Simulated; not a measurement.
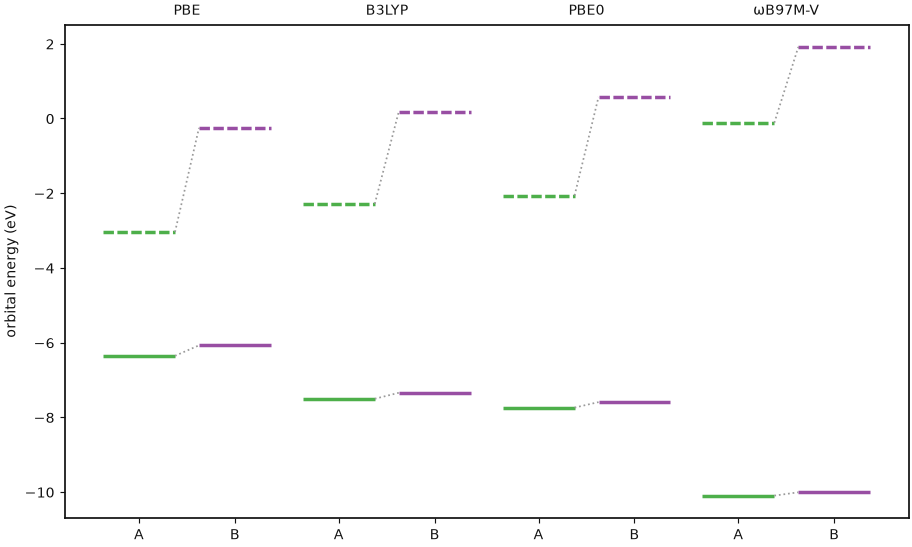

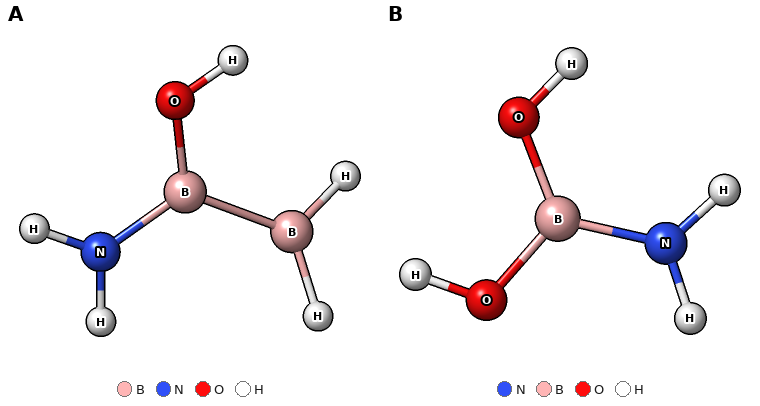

One change: A, B₂NH₅O (SMILES BB(N)O), becomes B, BNH₄O₂ (SMILES NB(O)O). BH₂ on B is replaced by OH. HOMO (solid) and LUMO (dashed) computed in def2-TZVPP at PBE0-D4/def2-TZVP geometries, both minima by their frequencies, gas phase. Empty levels above zero depend strongly on the basis.

Question: What does the change do to HOMO and LUMO?

Answer: PBE: the HOMO rises by 0.28 eV, the LUMO rises by 2.79 eV, and the separation goes from 3.32 to 5.82 eV. B3LYP: the HOMO rises by 0.16 eV, the LUMO rises by 2.46 eV, and the separation goes from 5.22 to 7.52 eV. PBE0: the HOMO rises by 0.15 eV, the LUMO rises by 2.64 eV, and the separation goes from 5.68 to 8.17 eV. ωB97M-V: the HOMO rises by 0.09 eV, the LUMO rises by 2.03 eV, and the separation goes from 9.98 to 11.92 eV.

Question: Do the functionals agree on the effect?

Answer: They agree on the direction for both levels; the HOMO shift lies between 0.09 and 0.28 eV and the LUMO shift between 2.03 and 2.79 eV, while the separations themselves differ by up to 6.7 eV between functionals.
